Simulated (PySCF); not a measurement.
# C$_{5}$H$_{9}$BF$_{3}$P: what the fields show

```xyz
19

C    -2.2426   -1.9823   -1.6401
C    -1.8446   -0.9422   -1.1567
P    -1.3737    0.5509   -0.3667
C     0.1939    0.1932    0.4987
C     1.3182   -0.3908   -0.3434
C     2.5702   -0.6634    0.4754
B    -2.7363    1.4763    1.0359
F    -1.9891    2.5681    1.3674
F    -3.8746    1.7298    0.3587
F    -2.8133    0.5228    1.9998
H    -2.5949   -2.9019   -2.0737
H    -0.9809    1.3517   -1.4694
H     0.4758    1.1551    0.9607
H    -0.0865   -0.4736    1.3318
H     0.9678   -1.3226   -0.8179
H     1.5529    0.3026   -1.1691
H     2.9524    0.2578    0.9427
H     2.3696   -1.3860    1.2820
H     3.3729   -1.0776   -0.1525
```

Geometry: PBE0-D3(BJ)/def2-SVP.

These are results of PBE0/pcSseg-1, SCF density, gas phase, non-relativistic (PySCF), not measurements.

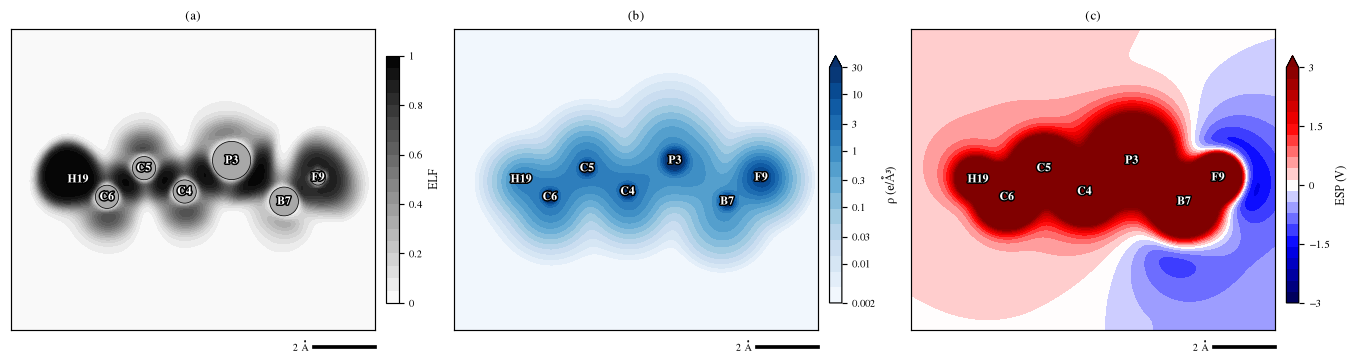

Figure 1. (a) electron localisation function; (b) total electron density; (c) electrostatic potential on the plane of atoms P3, C4 and C5. Grey discs cover the atomic cores in the ELF map.

What does the map show?

Answer.
- Atoms in the plane: P, C, B, F and H.
- B–F (1.35 Å): ρ is about 2.1 e/Å³ halfway; the ELF peaks at about 0.85 between the atoms, as expected for a polar covalent bond.
- C–H (1.10 Å): ρ is about 1.9 e/Å³ halfway; the ELF climbs to about 1 towards the hydrogen, as it does in any bond to H; an ordinary covalent bond to hydrogen.
- C–P (1.83 Å): ρ is about 1.2 e/Å³ halfway; the ELF peaks at about 0.95 between the atoms; a covalent bond.
- The ELF also peaks beside F9, away from the bonds: lone-pair regions.
- In this plane, outside the dense part of the molecule, the potential is most negative (−1.6 V) near F9.

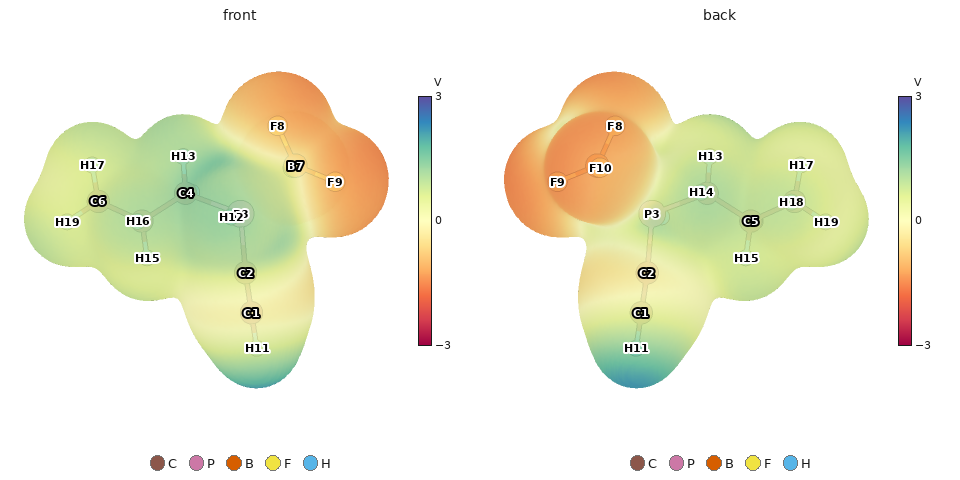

Figure 2. The electrostatic potential painted on the density surface at 0.002 e/bohr³, seen from the front and from behind; red is negative and blue positive.

Which sites attract a positive test charge, and which a negative one?

Answer. A positive charge is drawn to the negative regions and a negative charge to the positive ones. The most negative region (about −1.5 V) lies over F9 and F10, the most positive (about +2.2 V) over H11.

How polar is the molecule by this calculation?

Answer. Its dipole moment is 6.13 D.

The PBE0/pcSseg-1 NMR shielding run behind this (19 atoms in its input) took 60 s on one thread of Arm Neoverse V2, with a peak memory of 1.1 GiB. The host was shared with other jobs.
